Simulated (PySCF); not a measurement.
**C₅H₃NS: NMR shielding calculation**

System: C₅H₃NS, SMILES C#Cc1cnsc1.
Method: GIAO PBE0/IGLO-II NMR shielding, non-relativistic, gas phase (PySCF 2.14.0).

Some settings of this run were made unusual or wrong on purpose. The geometry comes from this level: GFN2-xTB, altered. Figures and captions count atoms from 1; the log counts them from 0 in places.

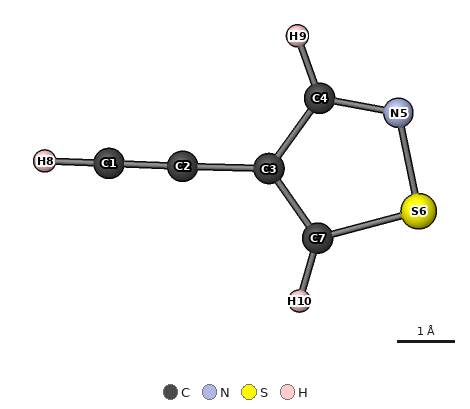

**Figure 1.** The structure as given in the input (ball-and-stick view, seen at a tilt; atoms are numbered from 1 in the order of the input). Bond lengths as drawn: C–C 1.32 to 1.56 Å, C–H 1.15 to 1.18 Å, C–N 1.43 Å, C–S 1.88 Å and N–S 1.80 Å.

Input file:
```
{"job": {"kind": "nmr", "xc": "PBE0", "basis": "IGLO-II", "pop": false, "scf": {"guess": "1e", "max_cycle": 75}}, "charge": 0, "multiplicity": 1}
C      2.730786    -0.312300     0.579000
C      1.447604    -0.194854     0.290078
C     -0.056913    -0.037469    -0.039411
C     -0.948908     1.166097     0.406371
N     -2.318930     1.115622    -0.006048
S     -2.659737    -0.368162    -0.958320
C     -0.896050    -1.010093    -0.836187
H      3.851970    -0.415640     0.830140
H     -0.569829     2.088313     1.044271
H     -0.570224    -2.026392    -1.334674
```

The first line tells a small driver script what to run in PySCF; the rest is the geometry in Å.

Launched with:
```bash
OMP_NUM_THREADS=1 python <driver script> task.json out
```

Log:
```
final grid: 94896 points
cycle   1  E = -253.0958340510  dE =  1.750e+02  |g| = 2.654e+01  |ddm| = 8.249e+01
cycle   2  E = -273.9991067064  dE = -2.090e+01  |g| = 3.969e+01  |ddm| = 8.492e+01
cycle   3  E = -545.7318377453  dE = -2.717e+02  |g| = 1.602e+01  |ddm| = 2.660e+01
cycle   4  E = -595.0618777180  dE = -4.933e+01  |g| = 9.404e+00  |ddm| = 7.272e+01
cycle   5  E = -586.0238547218  dE =  9.038e+00  |g| = 1.116e+01  |ddm| = 7.237e+01
cycle   6  E = -631.8705765086  dE = -4.585e+01  |g| = 4.648e+00  |ddm| = 1.245e+01
cycle   7  E = -598.6743489961  dE =  3.320e+01  |g| = 9.353e+00  |ddm| = 3.052e+01
cycle   8  E = -632.4027120626  dE = -3.373e+01  |g| = 5.000e+00  |ddm| = 2.863e+01
cycle   9  E = -643.3455033559  dE = -1.094e+01  |g| = 1.989e+00  |ddm| = 6.718e+00
cycle  10  E = -643.6968782531  dE = -3.514e-01  |g| = 1.683e+00  |ddm| = 2.232e+00
cycle  11  E = -644.5404736567  dE = -8.436e-01  |g| = 6.581e-01  |ddm| = 1.809e+00
cycle  12  E = -644.6425881350  dE = -1.021e-01  |g| = 3.811e-01  |ddm| = 6.402e-01
cycle  13  E = -644.6597399160  dE = -1.715e-02  |g| = 2.758e-01  |ddm| = 3.547e-01
cycle  14  E = -644.6789497806  dE = -1.921e-02  |g| = 5.763e-02  |ddm| = 1.835e-01
cycle  15  E = -644.6797719625  dE = -8.222e-04  |g| = 1.455e-02  |ddm| = 4.710e-02
cycle  16  E = -644.6798163751  dE = -4.441e-05  |g| = 7.401e-03  |ddm| = 1.424e-02
cycle  17  E = -644.6798289540  dE = -1.258e-05  |g| = 2.429e-03  |ddm| = 5.727e-03
cycle  18  E = -644.6798298582  dE = -9.042e-07  |g| = 1.432e-03  |ddm| = 2.624e-03
cycle  19  E = -644.6798304520  dE = -5.938e-07  |g| = 4.235e-04  |ddm| = 1.457e-03
cycle  20  E = -644.6798305007  dE = -4.873e-08  |g| = 9.860e-05  |ddm| = 3.994e-04
cycle  21  E = -644.6798305038  dE = -3.094e-09  |g| = 1.796e-05  |ddm| = 1.074e-04
cycle  22  E = -644.6798305038  dE = -2.296e-11  |g| = 1.908e-05  |ddm| = 2.888e-05
converged SCF energy = -644.6798305038

GIAO shielding tensors (ppm)
atom      isotropic    diamagn.    paramagn.     s11        s22        s33       span
  0 C       83.104     263.435    -180.331     14.893     40.112    194.307    179.414
  1 C       99.437     262.444    -163.007     -6.137      3.237    301.212    307.349
  2 C       25.197     250.008    -224.810    -54.980     28.773    101.799    156.779
  3 C      -18.318     251.135    -269.453   -131.023     -9.305     85.374    216.397
  4 N     -209.303     315.403    -524.706   -496.574   -247.516    116.182    612.755
  5 S     -103.139    1056.669   -1159.808   -399.603     -4.840     95.025    494.628
  6 C      -29.191     251.641    -280.832   -147.258    -47.780    107.466    254.724
  7 H       25.663      28.065      -2.402     21.988     22.748     32.253     10.265
  8 H       20.350      26.143      -5.793     18.902     18.995     23.153      4.251
  9 H       20.197      27.042      -6.844     17.375     20.182     23.034      5.659
```

Outcome:

```json
{"quantity": "outcome", "value": "converged"}
{"quantity": "total energy", "value": "−644.679831 hartree"}
{"quantity": "HOMO", "value": "−7.07 eV"}
{"quantity": "LUMO", "value": "−2.17 eV"}
{"quantity": "dipole moment", "value": "2.12 D"}
{"quantity": "isotropic shielding, C", "value": "−29.2 to 99.4 ppm"}
{"quantity": "isotropic shielding, N", "value": "−209.3 ppm"}
{"quantity": "isotropic shielding, S", "value": "−103.1 ppm"}
{"quantity": "isotropic shielding, H", "value": "20.2 to 25.7 ppm"}
{"quantity": "hardware", "value": "1 CPU thread, shared host"}
{"quantity": "wall time", "value": "19 s"}
{"quantity": "peak memory", "value": "0.76 GiB"}
```

Some settings of this run were drawn to be unusual or wrong. It converged; results that depend on the unusual settings are not reference values.

Hardware: one thread of Arm Neoverse V2. The machine was shared with other jobs.
